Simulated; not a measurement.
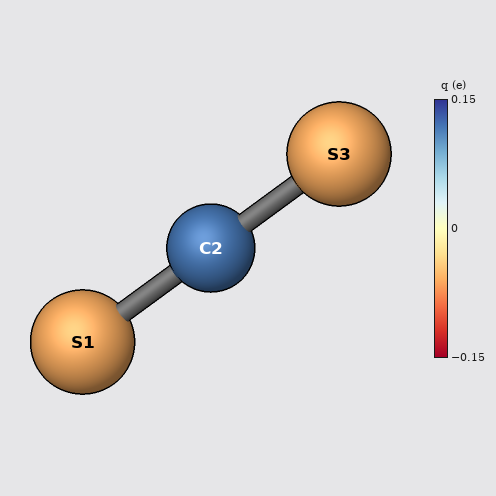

Atoms are coloured by their Mulliken charges. The geometry was computed by an optimisation with PBE0-D4/def2-TZVP. No frequency run is at hand to confirm it as a minimum. Properties computed with RKS PBE0-D4/def2-TZVP.

List the Mulliken charges.

```
atom  value (e)
  S1      −0.06
  C2       0.12
  S3      −0.06
```

Mulliken values depend strongly on the basis set and can even reverse the polarity of a bond.

The PBE0-D4/def2-TZVP relaxation behind this (3 atoms in its input) took 1.6 s on 4 threads of Intel Xeon Platinum 8488C. The host was shared with other jobs. The program was a development build.
